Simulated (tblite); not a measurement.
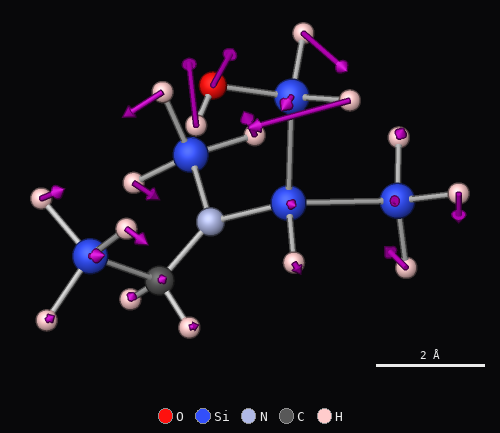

This is a relaxation of CH15NOSi5. The starting structure is drawn; purple arrows show the displacements, at their true length. The two geometries are superimposed by the best rigid fit.

The picture is a ball-and-stick view, seen from a free direction.

Theory: GFN2-xTB geometry optimisation, gas phase (tblite). 

> Atoms of which element are displaced furthest, and by how much?

Hydrogen: up to 2.45 Å, against 1.38 Å for oxygen.

> What happened in the run?

The largest move after the best rigid fit is that of an H atom, 2.45 Å. By element the largest moves are H 2.45 Å, O 1.38 Å, Si 0.49 Å, C 0.20 Å, N 0.16 Å. Near-neighbour distances that change, for instance: N–Si 1.718 → 1.767 Å, Si–Si 2.359 → 2.321 Å, C–N 1.492 → 1.457 Å, O–Si 1.666 → 1.632 Å. Bond angles that change, for instance: Si–Si–Si 103.6° → 119.0°, Si–N–Si 111.3° → 124.0°, Si–Si–N 118.9° → 107.9°. Among other motions, groups turn about Si–Si by about 80°, N–Si by about 30°. The energy falls by 0.501 eV in 287 geometry steps.

The GFN2-xTB geometry optimisation behind this (23 atoms in its input) needed 6.8 s of wall time on one thread of Arm Neoverse N1, with a peak memory of 0.19 GiB. The host was shared with other jobs.
